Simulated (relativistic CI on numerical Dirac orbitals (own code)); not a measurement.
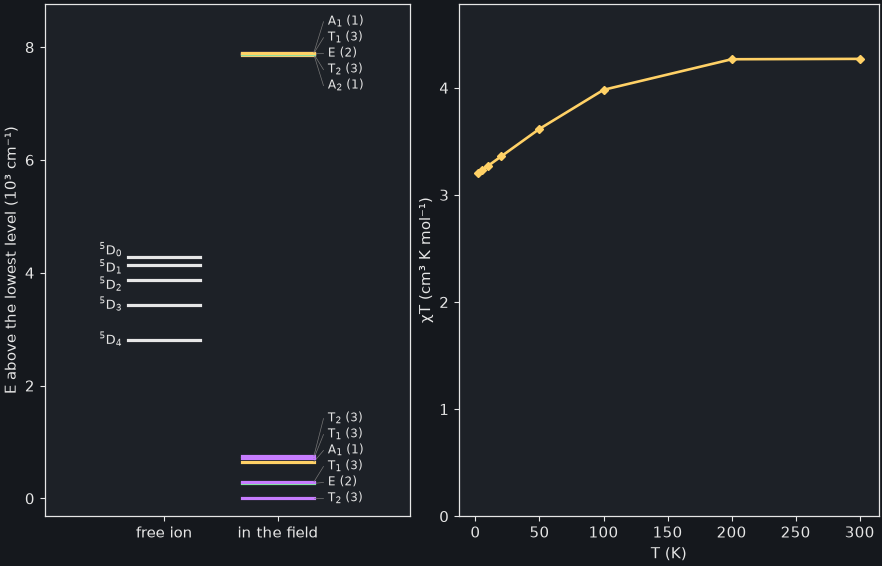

Co³⁺ (3d⁶) in a field of Oh symmetry with 10Dq = 7,400 cm⁻¹. Labels give the double-group representation and, in brackets, the degeneracy; the lowest 11 of 91 levels are drawn. Computed by Dirac CI, KLI exchange-only orbitals, Breit term, model QED, valence Slater integrals scaled by 0.9. One open-shell configuration in a parametric field without covalency; powder susceptibility by Van Vleck's formula.

What does the figure show?

Answer. The free ion's lowest level is ⁵D₄. The ground level is T₂, a triplet, with total spin S = 2.00 (from expectation values). The next level lies at 266 cm⁻¹ (E). The field lowers the ground state by 2,810 cm⁻¹ against the free ion. χT is 3.20 cm³ K mol⁻¹ at 2 K, 3.62 at 50 K and 4.27 at 300 K, an effective moment of 5.85 μB at room temperature.
